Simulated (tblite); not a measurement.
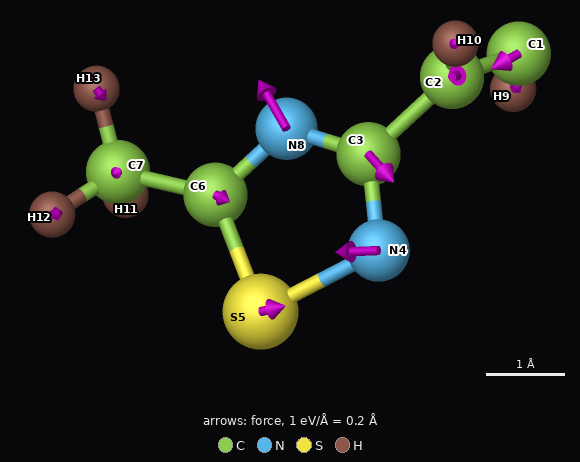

Starting geometry of C$_{5}$H$_{5}$N$_{2}$S (multiplicity 2) with the computed forces as purple arrows. Style: ball-and-stick. Shown from a free direction.

Computed with GFN2-xTB geometry optimisation, gas phase (tblite 0.8.0). 

**Is this structure relaxed? If not, where do the atoms go?**

It isn't relaxed: the largest force vector, on N8, is 4.15 eV/Å. The final displacements have little in common with the starting forces (cosine between the two patterns 0.09). The atom that moves furthest after the best rigid fit is H10 (1.47 Å). Largest moves by element: H 1.47 Å, S 0.96 Å, N 0.70 Å, C 0.49 Å. Among the contacts that change: N4–S5 1.838 → 1.628 Å, C3–N8 1.294 → 1.356 Å, C2–C3 1.514 → 1.463 Å, C7–H12 1.116 → 1.087 Å. Bond angles that change, for instance: C2–C1–H9 120.4° → 138.1°, C3–N8–C6 121.6° → 110.3°, C3–N4–S5 102.4° → 110.0°. Among other motions, torsion angles change about C2–C3 by about 80°, C6–C7 by about 25°. After 88 geometry steps the energy has fallen by 1.118 eV. The run took 0.41 s on 1 thread of Arm Neoverse V2, on a shared host.
